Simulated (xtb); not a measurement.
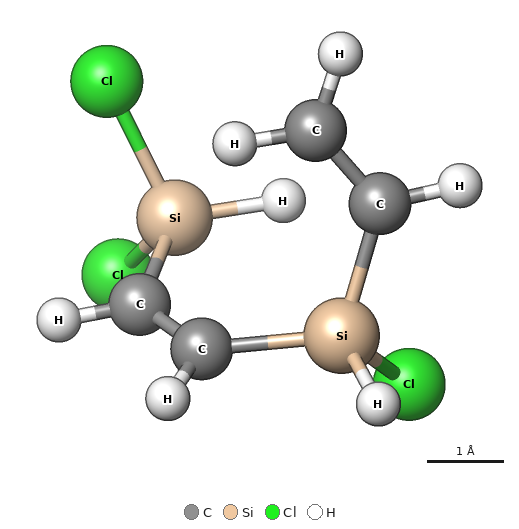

*The input geometry (ball-and-stick view, seen at a tilt).*

**Single-point calculation of C4H7Cl3Si2**

The run: single-point calculation of C4H7Cl3Si2, SMILES C=C[SiH](Cl)C=C[SiH](Cl)Cl. Method and program: GFN2-xTB (xtb 6.7.1).

The geometry comes from this level: PBE0-D4/def2-TZVP.

## Input (mol.xyz)
```
16

C     -1.398400    -1.356200     0.969600
C     -1.940500    -0.343200     0.298300
Si    -1.126700     1.308600     0.104600
Cl    -1.211800     1.862900    -1.882500
C      0.643700     1.287500     0.698600
C      1.651400     0.535600     0.243000
Si     1.592500    -0.695900    -1.139800
Cl     2.049900    -2.538300    -0.364800
Cl     3.034100    -0.193600    -2.500000
H     -1.907200    -2.309300     1.081400
H     -0.420100    -1.280800     1.435100
H     -2.924600    -0.480200    -0.147800
H     -1.858100     2.362100     0.848700
H      0.862000     1.970400     1.521500
H      2.631700     0.641700     0.711100
H      0.299200    -0.794100    -1.832500
```

## File .CHRG
```
0
```

## File .UHF
```
0
```

Run on 1 thread of Intel Xeon @ 2.50GHz (Skylake/Cascade Lake), 189 GiB of memory available, shared host.

Run as:
```bash
xtb mol.xyz --scc --gfn 2 --iterations 20 > out.txt
```

## Log
```
* xtb version 6.7.1
   ID    Z sym.   atoms
    1    6 C      1, 2, 5, 6
    2   14 Si     3, 7
    3   17 Cl     4, 8, 9
    4    1 H      10-16

           -------------------------------------------------
          |                Calculation Setup                |
           -------------------------------------------------

          program call               : xtb mol.xyz --scc --gfn 2 --iterations 20
          coordinate file            : mol.xyz
          omp threads                :                     1

           -------------------------------------------------
          |                 G F N 2 - x T B                 |
           -------------------------------------------------

      * Hamiltonian:
        H0-scaling (s, p, d)           1.850000    2.230000    2.230000
        zeta-weighting                 0.500000
      * Dispersion:
        s8                             2.700000
        a1                             0.520000
        a2                             5.000000
        s9                             5.000000
      * Repulsion:
        kExp                           1.500000    1.000000
        rExp                           1.000000
      * Coulomb:
        alpha                          2.000000
        third order                    shell-resolved
        anisotropic                    true
        a3                             3.000000
        a5                             4.000000
        cn-shift                       1.200000
        cn-exp                         4.000000
        max-rad                        5.000000

          ...................................................
          :                      SETUP                      :
          :.................................................:
          :  # basis functions                  73          :
          :  # atomic orbitals                  68          :
          :  # shells                           30          :
          :  # electrons                        52          :
          :  max. iterations                    20          :
          :  Hamiltonian                  GFN2-xTB          :
          :  restarted?                      false          :
          :  GBSA solvation                  false          :
          :  PC potential                    false          :
          :  electronic temp.          300.0000000     K    :
          :  accuracy                    1.0000000          :
          :  -> integral cutoff          0.2500000E+02      :
          :  -> integral neglect         0.1000000E-07      :
          :  -> SCF convergence          0.1000000E-05 Eh   :
          :  -> wf. convergence          0.1000000E-03 e    :
          :  Broyden damping             0.4000000          :
          :  net charge                          0          :
          :  unpaired electrons                  0          :
          ...................................................

 iter      E             dE          RMSdq      gap      omega  full diag
   1    -29.3704469 -0.293704E+02  0.651E+00    3.79       0.0  T
   2    -29.5235267 -0.153080E+00  0.290E+00    3.47       1.0  T
   3    -29.5337634 -0.102366E-01  0.228E+00    3.49       1.0  T
   4    -29.5525893 -0.188259E-01  0.685E-01    3.50       1.0  T
   5    -29.5536643 -0.107501E-02  0.465E-01    3.49       1.0  T
   6    -29.5539655 -0.301211E-03  0.279E-01    3.50       1.0  T
   7    -29.5545643 -0.598745E-03  0.103E-01    3.50       1.0  T
   8    -29.5545767 -0.124307E-04  0.607E-02    3.50       1.0  T
   9    -29.5545949 -0.181607E-04  0.311E-02    3.50       1.0  T
  10    -29.5545982 -0.335675E-05  0.190E-02    3.50       1.3  T
  11    -29.5545997 -0.144143E-05  0.149E-02    3.50       1.7  T
  12    -29.5546009 -0.124489E-05  0.586E-03    3.50       4.3  T
  13    -29.5546010 -0.151952E-06  0.363E-03    3.50       6.9  T
  14    -29.5546011 -0.626607E-07  0.211E-03    3.50      11.8  T
  15    -29.5546011 -0.127654E-07  0.134E-03    3.50      18.7  T
  16    -29.5546011 -0.121417E-07  0.801E-04    3.50      31.2  T
  17    -29.5546011 -0.582814E-08  0.491E-04    3.50      50.9  T

   *** convergence criteria satisfied after 17 iterations ***

         #    Occupation            Energy/Eh            Energy/eV
      -------------------------------------------------------------
         1        2.0000           -1.0670601             -29.0362
       ...           ...                  ...                  ...
        20        2.0000           -0.4375662             -11.9068
        21        2.0000           -0.4361350             -11.8678
        22        2.0000           -0.4338274             -11.8050
        23        2.0000           -0.4326509             -11.7730
        24        2.0000           -0.4301664             -11.7054
        25        2.0000           -0.4197335             -11.4215
        26        2.0000           -0.4077062             -11.0942 (HOMO)
        27                         -0.2790980              -7.5946 (LUMO)
        28                         -0.2577013              -7.0124
        29                         -0.1953500              -5.3157
        30                         -0.1868692              -5.0850
        31                         -0.1818380              -4.9481
       ...                                ...                  ...
        68                          0.7614970              20.7214
      -------------------------------------------------------------
                  HL-Gap            0.1286082 Eh            3.4996 eV
             Fermi-level           -0.3434021 Eh           -9.3444 eV

 SCC (total)                   0 d,  0 h,  0 min,  0.068 sec
 SCC setup                      ...        0 min,  0.000 sec (  0.363%)
 Dispersion                     ...        0 min,  0.000 sec (  0.261%)
 classical contributions        ...        0 min,  0.000 sec (  0.077%)
 integral evaluation            ...        0 min,  0.008 sec ( 11.605%)
 iterations                     ...        0 min,  0.041 sec ( 60.086%)
 molecular gradient             ...        0 min,  0.018 sec ( 27.022%)
 printout                       ...        0 min,  0.000 sec (  0.535%)

         :::::::::::::::::::::::::::::::::::::::::::::::::::::
         ::                     SUMMARY                     ::
         :::::::::::::::::::::::::::::::::::::::::::::::::::::
         :: total energy             -29.293211160964 Eh    ::
         :: gradient norm              0.044316351540 Eh/a0 ::
         :: HOMO-LUMO gap              3.499606854619 eV    ::
         ::.................................................::
         :: SCC energy               -29.554452367190 Eh    ::
         :: -> isotropic ES            0.047267601507 Eh    ::
         :: -> anisotropic ES         -0.000831373021 Eh    ::
         :: -> anisotropic XC          0.011812743940 Eh    ::
         :: -> dispersion             -0.018778119781 Eh    ::
         :: repulsion energy           0.261241206226 Eh    ::
         :: add. restraining           0.000000000000 Eh    ::
         :: total charge              -0.000000000000 e     ::
         :::::::::::::::::::::::::::::::::::::::::::::::::::::

           -------------------------------------------------
          |                Property Printout                |
           -------------------------------------------------

    * Orbital Energies and Occupations

         #    Occupation            Energy/Eh            Energy/eV
      -------------------------------------------------------------
         1        2.0000           -1.0670601             -29.0362
       ...           ...                  ...                  ...
        14        2.0000           -0.4722761             -12.8513
        15        2.0000           -0.4656220             -12.6702
        16        2.0000           -0.4618146             -12.5666
        17        2.0000           -0.4477095             -12.1828
        18        2.0000           -0.4443706             -12.0919
        19        2.0000           -0.4420161             -12.0279
        20        2.0000           -0.4375662             -11.9068
        21        2.0000           -0.4361350             -11.8678
        22        2.0000           -0.4338274             -11.8050
        23        2.0000           -0.4326509             -11.7730
        24        2.0000           -0.4301664             -11.7054
        25        2.0000           -0.4197335             -11.4215
        26        2.0000           -0.4077062             -11.0942 (HOMO)
        27                         -0.2790980              -7.5946 (LUMO)
        28                         -0.2577013              -7.0124
        29                         -0.1953500              -5.3157
        30                         -0.1868692              -5.0850
        31                         -0.1818380              -4.9481
        32                         -0.1634157              -4.4468
        33                         -0.1496563              -4.0724
        34                         -0.1471613              -4.0045
        35                         -0.0570793              -1.5532
        36                         -0.0408538              -1.1117
        37                         -0.0281865              -0.7670
       ...                                ...                  ...
        68                          0.7614970              20.7214
      -------------------------------------------------------------
                  HL-Gap            0.1286082 Eh            3.4996 eV
             Fermi-level           -0.3434021 Eh           -9.3444 eV

     #   Z          covCN         q      C6AA      α(0)
     1   6 C        2.856    -0.074    29.852     8.955
     2   6 C        2.786    -0.129    31.272     9.160
     3  14 Si       3.512     0.506    99.995    19.325
     4  17 Cl       0.802    -0.272   107.705    15.876
     5   6 C        2.799    -0.129    31.279     9.162
     6   6 C        2.797    -0.119    31.008     9.122
     7  14 Si       3.418     0.537   104.274    20.021
     8  17 Cl       0.806    -0.237   106.551    15.791
     9  17 Cl       0.806    -0.223   106.075    15.755
    10   1 H        0.925     0.051     2.304     2.374
    11   1 H        0.925     0.038     2.482     2.463
    12   1 H        0.925     0.049     2.336     2.390
    13   1 H        0.912    -0.059     4.325     3.253
    14   1 H        0.924     0.040     2.451     2.448
    15   1 H        0.924     0.055     2.258     2.350
    16   1 H        0.916    -0.033     3.700     3.009

 Mol. C6AA /au·bohr⁶  :       7176.031142
 Mol. C8AA /au·bohr⁸  :     279006.862205
 Mol. α(0) /au        :        141.454446

Wiberg/Mayer (AO) data.
largest (>0.10) Wiberg bond orders for each atom

 ---------------------------------------------------------------------------
     #   Z sym  total        # sym  WBO       # sym  WBO       # sym  WBO
 ---------------------------------------------------------------------------
     1   6 C    3.988 --     2 C    1.985    11 H    0.978    10 H    0.974
     2   6 C    3.982 --     1 C    1.985    12 H    0.969     3 Si   0.911
     3  14 Si   3.798 --     4 Cl   1.038     2 C    0.911     5 C    0.891
                            13 H    0.875
     4  17 Cl   1.166 --     3 Si   1.038
     5   6 C    3.971 --     6 C    1.956    14 H    0.974     3 Si   0.891
     6   6 C    3.983 --     5 C    1.956    15 H    0.958     7 Si   0.918
     7  14 Si   3.998 --     9 Cl   1.094     8 Cl   1.070     6 C    0.918
                            16 H    0.868
     8  17 Cl   1.212 --     7 Si   1.070
     9  17 Cl   1.234 --     7 Si   1.094
    10   1 H    0.997 --     1 C    0.974
    11   1 H    0.999 --     1 C    0.978
    12   1 H    0.997 --     2 C    0.969
    13   1 H    0.996 --     3 Si   0.875
    14   1 H    0.998 --     5 C    0.974
    15   1 H    0.997 --     6 C    0.958
    16   1 H    0.999 --     7 Si   0.868
 ---------------------------------------------------------------------------

Topologies differ in total number of bonds
Writing topology from bond orders to xtbtopo.mol

molecular dipole:
                 x           y           z       tot (Debye)
 q only:       -0.847       0.286       1.092
   full:       -0.601       0.180       1.048       3.104
molecular quadrupole (traceless):
                xx          xy          yy          xz          yz          zz
 q only:        0.070       5.038       0.363       2.349       4.750      -0.433
  q+dip:        1.691       6.386      -0.193       3.987       6.054      -1.497
   full:        0.825       6.403      -0.163       2.883       5.223      -0.662

           -------------------------------------------------
          | TOTAL ENERGY              -29.293211160964 Eh   |
          | GRADIENT NORM               0.044316351540 Eh/α |
          | HOMO-LUMO GAP               3.499606854619 eV   |
           -------------------------------------------------

------------------------------------------------------------------------
------------------------------------------------------------------------
 total:
 *  cpu-time:     0 d,  0 h,  0 min,  0.097 sec
 * ratio c/w:     0.956 speedup
 SCF:
 *  cpu-time:     0 d,  0 h,  0 min,  0.068 sec
 * ratio c/w:     1.000 speedup
```

## Standard error
```
normal termination of xtb
```

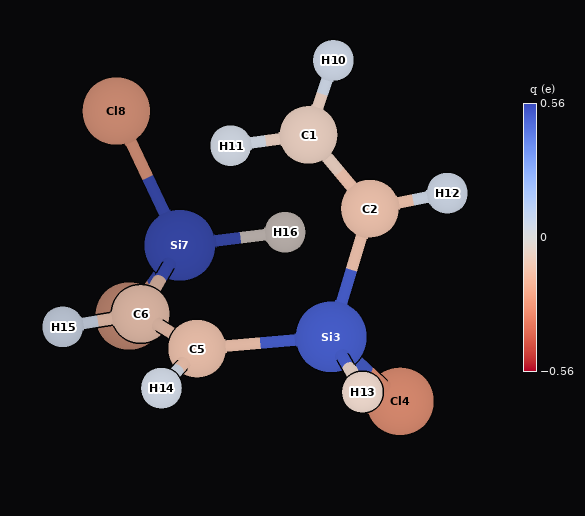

*Mulliken charges, as the colour of each atom (ball-and-stick view, seen at a tilt; atoms are numbered from 1 in the order of the input).*

By element: C −0.13 to −0.07, Si +0.51 to +0.54, Cl −0.27 to −0.22 and H −0.06 to +0.06 e.

## Results in brief

| quantity | value |
| --- | --- |
| outcome | converged |
| electrons treated | 52 |
| total energy | −29.293211 hartree |
| dispersion energy | −0.018778 hartree |
| basis functions | 73 |
| HOMO | −11.09 eV |
| LUMO | −7.59 eV |
| dipole moment | 3.11 D |
| peak memory | 0.071 GiB |

Settings chosen away from the usual ones: method = gfn2-xtb; task = energy; x = {"max_iter": 20}.
